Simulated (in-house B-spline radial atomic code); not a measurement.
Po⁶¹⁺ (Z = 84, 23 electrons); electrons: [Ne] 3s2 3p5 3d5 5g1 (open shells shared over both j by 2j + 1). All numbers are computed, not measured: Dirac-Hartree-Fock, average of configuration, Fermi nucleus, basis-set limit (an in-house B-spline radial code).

```
Z = 84
electrons = 23.0
configuration = [Ne] 3s2 3p5 3d5 5g1
hamiltonian = dirac
method = hf
spin_polarised = False
nucleus = fermi
rms_radius = 5.5628
mass_number = 209
atomic_mass = 208.982430361
speed_of_light = 137.035999084
```

Wanted: the electron density ρ(r) on a logarithmic scale.

The density falls from 2.2×10⁶ electrons/bohr³ at the inner end (r = 0.00024 bohr) to 0.001 at r = 0.982 bohr, a common measure of the size of an atom or ion. The highest occupied orbital, 5g9/2 (⟨r⟩ = 0.439 bohr, −2102 eV), is also the most diffuse and sets the fall-off far out: over the last part drawn ln ρ falls by 18 per bohr, against 2√(−2ε) = 25 for the pure exponential. The steps in the slope mark the shells; the radial density has its minima at 0.021 and 0.099 bohr.

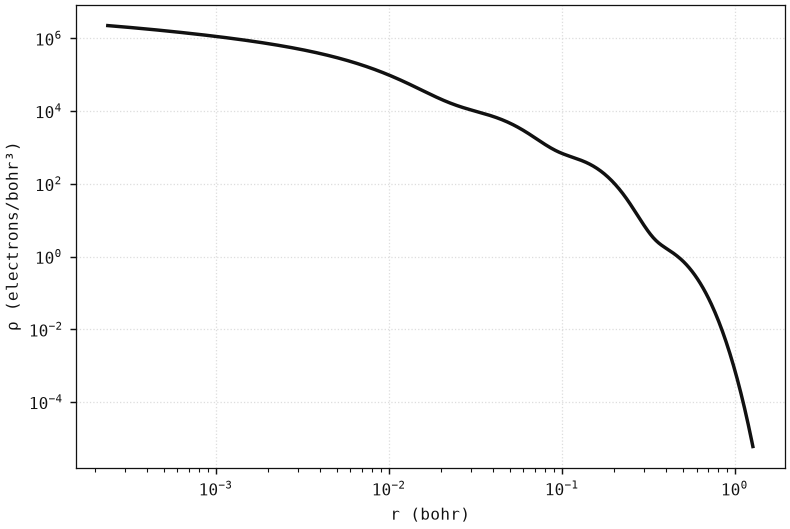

Cost: the calculation behind this needed 0.66 s of wall time on one thread (processor not recorded).
